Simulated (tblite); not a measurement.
```xyz
18
charge 0, multiplicity 1
C     5.2990   -0.5100    1.2824
C     4.1853   -0.3873    0.8459
C     2.8861   -0.2395    0.3360
C     1.7962   -0.7156    0.9628
C     0.4978   -0.5405    0.4673
C    -0.6313   -0.3867    0.0446
B    -2.0257   -0.1843   -0.4773
C    -2.2698   -0.2388   -2.0380
C    -3.2135    0.0470    0.5382
H     6.2723   -0.6157    1.6587
H     2.7939    0.2981   -0.5996
H     1.8921   -1.2498    1.9009
H    -1.9195   -1.1817   -2.4565
H    -3.3110   -0.1116   -2.3231
H    -1.6922    0.5386   -2.5377
H    -2.9021    0.4895    1.4819
H    -3.6508   -0.9234    0.7791
H    -4.0156    0.6533    0.1228
```

Describe the molecule in this file.

It has 18 atoms: 8 carbon, 9 hydrogen and 1 boron (C8H9B). Its SMILES string is `C#C/C=C/C#CB(C)C`. It has no ring. Among its groups: alkene, alkyne. This geometry has C1 symmetry. Coordination: 4 C linear; 2 C trigonal planar; 1 B trigonal planar; 2 C tetrahedral.

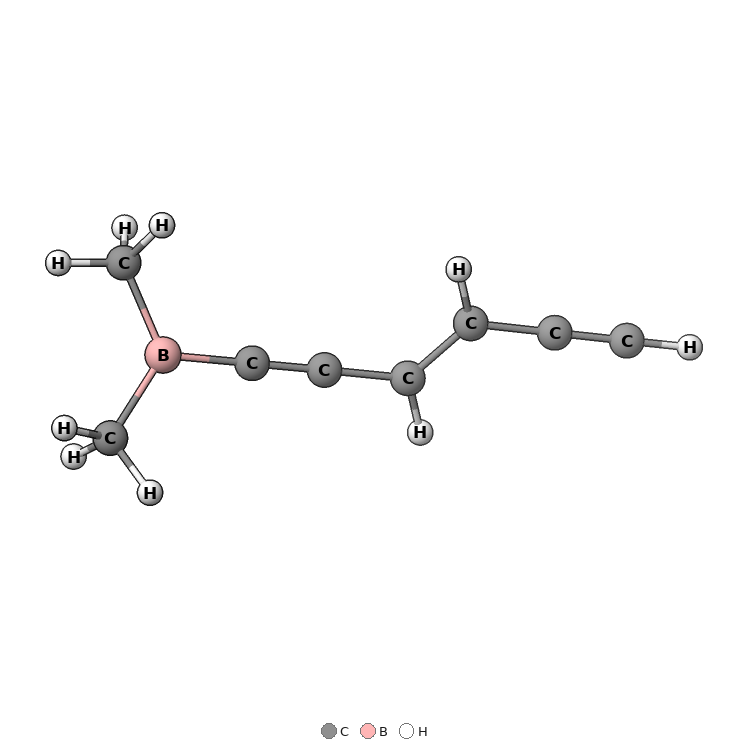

(Drawn from a calculation with tblite.)

The GFN2-xTB harmonic vibrations run behind this (18 atoms in its input) took 0.68 s on one thread of Intel Xeon Platinum 8375C, with a peak memory of 0.18 GiB. The host was shared with other jobs, which can slow a run.
